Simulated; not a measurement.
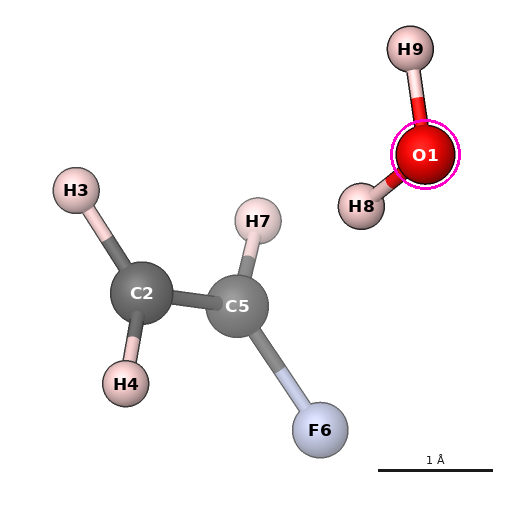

Orthographic view. Distant atoms are faded towards the background colour. The geometry was computed by an optimisation with PBE0-D4/def2-TZVP.

Which atoms are bonded to the circled atom?

Answer. The circled atom is O1; it is bonded to H8, H9.

Which two atoms are farthest apart in space?

Answer. F6 and H9, 4.50 Å.

Of C2 and C5, which is nearer the viewer?

Answer. C2; the bond to C5 points away from the viewer, so it looks shorter than its 1.32 Å.

Which atom is farthest from the viewer?

Answer. H7, 1.9 Å behind the mean position.

The PBE0-D4/def2-TZVP run behind this (9 atoms in its input) needed 45 s of wall time on 4 threads (processor not recorded). The program was a development build.
